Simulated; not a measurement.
# Hybrid functionals on random alloy of the polar orthorhombic (Pca2_1) HfO2-TiO2 line, x = 0.5 (96 atoms)

What does exact exchange change in random alloy of the polar orthorhombic (Pca2_1) HfO2-TiO2 line, x = 0.5 (96 atoms)?

Calculated with an electronic-structure code; Kohn-Sham DFT, PBE, PAW (set soft_2), plane waves.

## 1. Set-up

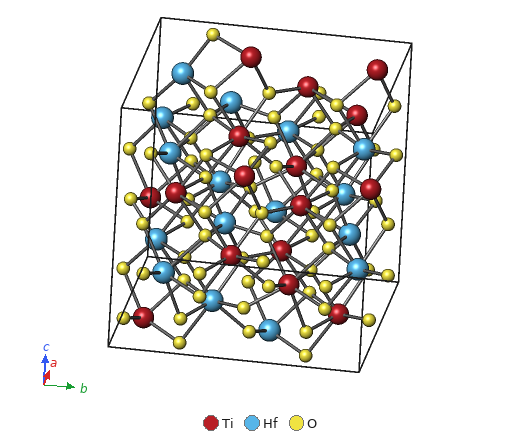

The starting structure, seen from a free direction (titanium red, hafnium blue, oxygen yellow). Some periodic images of atoms are drawn too.

The cell holds 96 atoms: 16 Ti, 16 Hf and 64 O. Cell: a = 10.277 Å, b = 9.848 Å, c = 9.906 Å, α = 90.0°, β = 90.0°, γ = 90.0°. It derives from HfO2 (polar orthorhombic (Pca2_1) HfO2-TiO2) and TiO2, repeated 2×2×2. Polar orthorhombic (Pca2_1) HfO2-TiO2: 96 atoms, 16 of 32 Hf sites given to Ti at random, cell and internal coordinates interpolated linearly between the end members (Vegard's rule); not relaxed, displaced by a Gaussian of 0.02 Å. Lattice constants are starting values near those of PBE.

Before any run, some limits are plain. The host structure and its lattice constant were typed by rule, without a check against the phase diagram. Sampling is at Γ alone, for a cell whose shortest periodic width is 10 Å. No spin–orbit coupling is included, so levels derived from the heavy atoms are approximate.

## 2. Plane-wave single point

The first run fixes the reference, at a cutoff of 420 eV.

File input.yaml:

```yaml
crystal:
  lattice:
    - [10.2765, 0.0, 0.0]
    - [0.0, 9.8475, 0.0]
    - [0.0, 0.0, 9.906]
  atoms:
    - { symbol: Ti, position: [0.01866, 0.13126, 0.12893] }
    - { symbol: Hf, position: [0.48241, 0.36926, 0.37535] }
    - { symbol: Hf, position: [0.2689, 0.36595, 0.13064] }
    - { symbol: Hf, position: [0.23401, 0.13547, 0.37584] }
    - { symbol: O, position: [0.17937, 0.03022, 0.05529] }
    - { symbol: O, position: [0.31786, 0.46865, 0.30123] }
    - { symbol: O, position: [0.43008, 0.47018, 0.05078] }
    - { symbol: O, position: [0.07223, 0.03283, 0.30401] }
    - { symbol: O, position: [0.36525, 0.23061, 0.00425] }
    - { symbol: O, position: [0.13468, 0.26746, 0.25557] }
    - { symbol: O, position: [0.11215, 0.26719, 0.00311] }
    - { symbol: O, position: [0.38486, 0.23064, 0.25447] }
    - { symbol: Ti, position: [0.01333, 0.13298, 0.63335] }
    - { symbol: Hf, position: [0.48594, 0.36711, 0.87821] }
    - { symbol: Hf, position: [0.26405, 0.37094, 0.6301] }
    - { symbol: Hf, position: [0.23326, 0.13289, 0.88424] }
    - { symbol: O, position: [0.18023, 0.03225, 0.55361] }
    - { symbol: O, position: [0.31931, 0.46668, 0.80229] }
    - { symbol: O, position: [0.42959, 0.47019, 0.55469] }
    - { symbol: O, position: [0.07181, 0.03158, 0.80479] }
    - { symbol: O, position: [0.36203, 0.23454, 0.50554] }
    - { symbol: O, position: [0.13592, 0.26899, 0.75435] }
    - { symbol: O, position: [0.1157, 0.27109, 0.50891] }
    - { symbol: O, position: [0.38378, 0.22907, 0.75348] }
    - { symbol: Hf, position: [0.01581, 0.63428, 0.13064] }
    - { symbol: Hf, position: [0.48056, 0.86688, 0.38167] }
    - { symbol: Ti, position: [0.26595, 0.86905, 0.12955] }
    - { symbol: Ti, position: [0.23411, 0.63288, 0.38083] }
    - { symbol: O, position: [0.18039, 0.53124, 0.05165] }
    - { symbol: O, position: [0.32073, 0.96925, 0.30528] }
    - { symbol: O, position: [0.43233, 0.96938, 0.05224] }
    - { symbol: O, position: [0.06876, 0.53186, 0.30316] }
    - { symbol: O, position: [0.36283, 0.73209, 0.00325] }
    - { symbol: O, position: [0.13786, 0.76709, 0.25697] }
    - { symbol: O, position: [0.11429, 0.76921, 0.00229] }
    - { symbol: O, position: [0.38683, 0.7335, 0.25257] }
    - { symbol: Hf, position: [0.01498, 0.63257, 0.62723] }
    - { symbol: Ti, position: [0.48511, 0.86922, 0.87826] }
    - { symbol: Hf, position: [0.26618, 0.86483, 0.62992] }
    - { symbol: Hf, position: [0.23136, 0.63478, 0.88083] }
    - { symbol: O, position: [0.17995, 0.52943, 0.55557] }
    - { symbol: O, position: [0.32383, 0.96523, 0.8055] }
    - { symbol: O, position: [0.43317, 0.96969, 0.55058] }
    - { symbol: O, position: [0.07168, 0.53063, 0.80178] }
    - { symbol: O, position: [0.36111, 0.73312, 0.5061] }
    - { symbol: O, position: [0.13529, 0.76906, 0.75219] }
    - { symbol: O, position: [0.11506, 0.76809, 0.50412] }
    - { symbol: O, position: [0.3863, 0.73376, 0.75602] }
    - { symbol: Hf, position: [0.51653, 0.13278, 0.13016] }
    - { symbol: Ti, position: [0.9857, 0.36797, 0.38138] }
    - { symbol: Ti, position: [0.7649, 0.36255, 0.1321] }
    - { symbol: Ti, position: [0.73876, 0.1334, 0.3798] }
    - { symbol: O, position: [0.67973, 0.03076, 0.05304] }
    - { symbol: O, position: [0.81782, 0.46795, 0.30099] }
    - { symbol: O, position: [0.93048, 0.4684, 0.054] }
    - { symbol: O, position: [0.56966, 0.033, 0.30343] }
    - { symbol: O, position: [0.86776, 0.22815, 0.00319] }
    - { symbol: O, position: [0.63825, 0.27313, 0.254] }
    - { symbol: O, position: [0.61358, 0.26754, 0.00719] }
    - { symbol: O, position: [0.88594, 0.23338, 0.25385] }
    - { symbol: Hf, position: [0.51302, 0.13314, 0.63102] }
    - { symbol: Ti, position: [0.98702, 0.36728, 0.87875] }
    - { symbol: Ti, position: [0.7666, 0.36799, 0.63057] }
    - { symbol: Hf, position: [0.73436, 0.13486, 0.88075] }
    - { symbol: O, position: [0.68371, 0.03326, 0.55433] }
    - { symbol: O, position: [0.81683, 0.47022, 0.80385] }
    - { symbol: O, position: [0.93158, 0.47112, 0.55219] }
    - { symbol: O, position: [0.5716, 0.02986, 0.80695] }
    - { symbol: O, position: [0.86091, 0.22842, 0.50117] }
    - { symbol: O, position: [0.63477, 0.26573, 0.75845] }
    - { symbol: O, position: [0.61286, 0.26527, 0.50675] }
    - { symbol: O, position: [0.88536, 0.22949, 0.75627] }
    - { symbol: Ti, position: [0.51671, 0.63162, 0.13284] }
    - { symbol: Ti, position: [0.98475, 0.87078, 0.38102] }
    - { symbol: Hf, position: [0.76853, 0.86772, 0.12754] }
    - { symbol: Ti, position: [0.73927, 0.63139, 0.3796] }
    - { symbol: O, position: [0.67864, 0.53059, 0.05349] }
    - { symbol: O, position: [0.82039, 0.97034, 0.30662] }
    [... 12 atom lines left out ...]
    - { symbol: O, position: [0.93163, 0.97213, 0.55453] }
    - { symbol: O, position: [0.57172, 0.52922, 0.80125] }
    - { symbol: O, position: [0.8607, 0.7345, 0.50399] }
    - { symbol: O, position: [0.63922, 0.76641, 0.75362] }
    - { symbol: O, position: [0.61369, 0.76987, 0.50462] }
    - { symbol: O, position: [0.88691, 0.73203, 0.75486] }
kpoints:
  mp_grid: { grid: [1, 1, 1] }
hamiltonian:
  xc: pbe
scf:
  occupations: { method: fixed }
output:
  forces: true
  stress: true
  populations: true
  dos:
    method: { smearing: { sigma: 0.08 } }
    de: 0.1
    projected: { site_lists: { Hf: [Hf], O: [O], Ti: [Ti] } }
  eigenvalues: true
  write_density: true
  write_potential: true
  volumetric_format: npy
```

The run is started by

```
$ dft run input.yaml --threads 4 --pin off --max-ram 8192MiB --backend cpu --events-out ev --progress --plain --runs-dir out
```

Numbers of over 12 decimals in the logs are rounded to 6 here.

The log of the run:

```text
Engine: dft, x86_64-unknown-linux-gnu
Pseudopotentials: kind: paw
Pseudopotential: Ti, paw, valence charge 12, recommended cutoff 420 eV (normal), Ti.paw
Pseudopotential: Hf, paw, valence charge 26, recommended cutoff 420 eV (normal), Hf.paw
Pseudopotential: O, paw, valence charge 6, recommended cutoff 420 eV (normal), O.paw
[... 5 lines on functional and potentials left out ...]
Crystal: 96 atoms, lattice volume = 1002.466 Å³
Basis set: ecut = 420 eV, 19575 PW (Γ), exchange–correlation on 144×144×144 points (8 copies of the dense FFT grid, shifted against one another)
Bands: 596, of which v1, the nominal top of the filled ones, is band 496 counted from 1 (495 counted from 0)
Symmetry: 1 space group operations
Space group: P1 (ITA 1), of the structure as read, at distance tolerance 1.0e-4 Å
k-points: 1
[... 7 lines on functional and potentials left out ...]
Initial density: superposition of atomic densities (neutral atoms: chi_scale 0, normalization atom), corrected by the library's trained network
Initial wavefunctions: pseudopotential atomic-orbital guess
Functional: x = pbe(κ = 0.804, μ = 0.219515), c = pbe(β = 0.066725)
SCF iter   1: F=—  HF=-327991.855177 eV  |F-HF|=—  |Δ(HF+E_count)|=         —  Δρ=5.94e-3  dr2=4.03e-1  ethr=1.77e-3  ⟨swp⟩=4.0  Hψ=1686  notcnv=0  defer=85
preconditioner: auto → Resta (q_TF=auto, 2.724 Å⁻¹)  ε∞=5.9  [insulator: Δε(μ)=2.055 eV  Ē_g=16.199 eV  n_scr=348 (ndim 8)  ℏωp=35.7 eV  f_vac=0.025  ε∞_Penn≈5.9]
SCF iter   2: F=—  HF=-327991.812618 eV  |F-HF|=—  |Δ(HF+E_count)|=   4.26e-2  Δρ=3.25e-3  dr2=6.82e-2  ethr=4.06e-5  ⟨swp⟩=2.0  Hψ=880  notcnv=0  defer=98
SCF iter   3: F=—  HF=-327991.809975 eV  |F-HF|=—  |Δ(HF+E_count)|=   2.64e-3  Δρ=1.58e-3  dr2=2.23e-2  ethr=6.87e-6  ⟨swp⟩=2.0  Hψ=874  notcnv=0  defer=98
SCF iter   4: F=—  HF=-327991.812089 eV  |F-HF|=—  |Δ(HF+E_count)|=   2.11e-3  Δρ=1.10e-3  dr2=1.61e-2  ethr=2.25e-6  ⟨swp⟩=2.0  Hψ=947  notcnv=0  defer=98
SCF iter   5: F=—  HF=-327991.810436 eV  |F-HF|=—  |Δ(HF+E_count)|=   1.65e-3  Δρ=2.45e-4  dr2=8.82e-4  ethr=1.62e-6  ⟨swp⟩=2.0  Hψ=692  notcnv=0  defer=98
SCF iter   6: F=—  HF=-327991.810599 eV  |F-HF|=—  |Δ(HF+E_count)|=   1.63e-4  Δρ=1.49e-4  dr2=2.24e-4  ethr=8.89e-8  ⟨swp⟩=2.0  Hψ=831  notcnv=0  defer=86
SCF iter   7: F=—  HF=-327991.810595 eV  |F-HF|=—  |Δ(HF+E_count)|=   3.23e-6  Δρ=5.61e-5  dr2=3.38e-5  ethr=2.26e-8  ⟨swp⟩=2.0  Hψ=987  notcnv=0  defer=86
SCF iter   8: F=—  HF=-327991.812293 eV  |F-HF|=—  |Δ(HF+E_count)|=   1.70e-3  Δρ=2.50e-5  dr2=6.04e-6  ethr=3.41e-9  ⟨swp⟩=2.0  Hψ=1071  notcnv=0  defer=86
SCF iter   9: F=—  HF=-327991.812295 eV  |F-HF|=—  |Δ(HF+E_count)|=   2.50e-6  Δρ=1.19e-5  dr2=1.38e-6  ethr=6.09e-10  ⟨swp⟩=2.0  Hψ=1002  notcnv=0  defer=86
SCF iter  10: F=—  HF=-327991.812296 eV  |F-HF|=—  |Δ(HF+E_count)|=   6.88e-7  Δρ=8.24e-6  dr2=7.33e-7  ethr=1.39e-10  ⟨swp⟩=2.0  Hψ=998  notcnv=0  defer=86
SCF iter  11: F=-327991.812296 eV  HF=-327991.812296 eV  |F-HF|=4.54e-9  |Δ(HF+E_count)|=   2.69e-8  Δρ=2.38e-6  dr2=5.85e-8  ethr=1.01e-11  ⟨swp⟩=13.0  Hψ=4316  notcnv=0
SCF 1 converged in 11 iterations: F = -327991.812296 eV  dr2 = 5.85e-8
  greatest PAW one-centre occupation: 0.999 electrons in one spin orbital (limit 2), on the Ti atom at site 72 (counted from 0), in its partial waves of l = 0
SCF converged after 11 iterations
Free energy (F): -327991.812296 eV
Harris-Foulkes:  -327991.812296 eV  (|F-HF|=4.54e-9)
Internal energy: -327991.812296 eV  (E = F + TS)
E sigma→0 (E₀):  -327991.812296 eV
Fermi energy:    12.873007 eV
--- Per-component energies (eV) ---
  E_band       = -2426.208977
  E_kinetic    = 22349.248524
  E_local      = -128660.790321  (includes V_loc(G=0)·N_el)
  E_nonlocal   = -16756.274455
  E_hartree    = 57554.376369
  E_xc         = -11117.730673
  E_vxc        = -12284.361594  (∫ρ·V_xc dr)
  E_paw        = -137684.449646  (= ΣΔE_a)
  E_vpaw       = 17817.085815  (= ΣTr[D̂ρ^β])
  E_aug_tail   = 0.160182  (compensation charges beyond the density's cutoff)
  E_ewald      = -113676.352277
  E_smearing   = -0.000000  (= −TS)
  E_closure    = 0.000000  (closes the sum)
  Σ components = -327991.812296   (vs F -327991.812296, Δ=0.00e0)
--- Forces (eV/Å), atoms counted from 1 ---
  atom   1  Ti    -0.52956721     0.28106723    -0.14171385
  atom   2  Hf     0.89411516    -1.04584599     1.59235873
  atom   3  Hf    -1.13590529     0.55692060    -1.06720019
  atom   4  Hf     0.08710270    -0.10492658     1.44048685
  atom   5  O     -0.11404743    -0.74666186     1.67565531
  atom   6  O     -0.93686770     1.77506988     1.35243380
  atom   7  O      0.84668050     1.39399307     1.33807779
  atom   8  O     -1.98298627    -1.36308802    -0.47095348
  atom   9  O      0.11140370     0.06118488     0.38654233
  atom  10  O     -1.15885388     0.41113174    -0.43877117
  atom  11  O     -0.96614878    -0.13702349     0.48053836
  atom  12  O     -0.14080784     0.05838211    -0.04836605
  atom  13  Ti     0.67653667    -0.31965674    -0.68693289
  atom  14  Hf    -0.08076711     0.01975550    -0.44540393
[...]
atom  95  O     -0.30906275    -1.40404500     0.84548953
  atom  96  O      0.12990302     0.38418878     1.32751722
  max |Σ_I F_I| component: 1.25e-4 eV/Å
--- Stress (GPa, compression-positive) ---
        4.906090       0.219853       0.104742
        0.219853       3.535163       0.252980
        0.104743       0.252980       4.770040
  P = ⅓ Tr σ = 4.4038 GPa (44.038 kbar)
--- Band table (eV) ---
  k-point 0: bands = ["-47.5253", "-47.4732", "-47.3454", "-47.3394", [... 580 levels ...], "18.6800", "18.6841", "18.7437", "18.7642", "18.7864", "18.8563", "18.8656", "18.8797", "18.9414", "19.0099", "19.0843", "19.1222"]
--- Löwdin populations: 96 sites ---
  site symbol       q [e]
     0     Ti     10.5842
     1     Hf     24.6347
     2     Hf     24.6254
[...]
95      O      6.6555
  spilling = 0.002855 (of n_electrons = 992.000000)
```

Run time: 11 s. Hardware: 4 threads of AMD EPYC 9B45 (Zen 5), shared host; peak memory 1.9 GiB; 40 s of CPU time.

Reading the cycles: dr2 is the Hartree energy of the density residual (eV), the measure of convergence; HF is the Harris–Foulkes estimate of the energy, which meets the free energy F at convergence.

The run gave:

```yaml
free_energy: -327991.8123 eV
free_energy_per_atom: -3416.5814 eV/atom
scf_cycles: 11
pressure: 4.404 GPa
r_m_s_force_component: 0.8559 eV/Å
longest_force: 2.915 eV/Å
fermi_energy: 12.87 eV
spacing_of_highest_filled_and_lowest_empty_level: 1.987 eV
spilling_of_the_projection: 0.002855
```

The r.m.s. force component of 0.86 eV/Å and the pressure of 4.4 GPa set the scale for the differences below.

(Part 1 of 3 ends here.)

[Logs are printed without paths, hosts, clocks, repeated set-up lines and the standing remarks that a program may print on its own settings, such as how far it seeks lower states.]

[Hosts, paths, dates, database ids (printed as entryN), source tags and the programs' standing remarks are cut or masked in the printed files.]
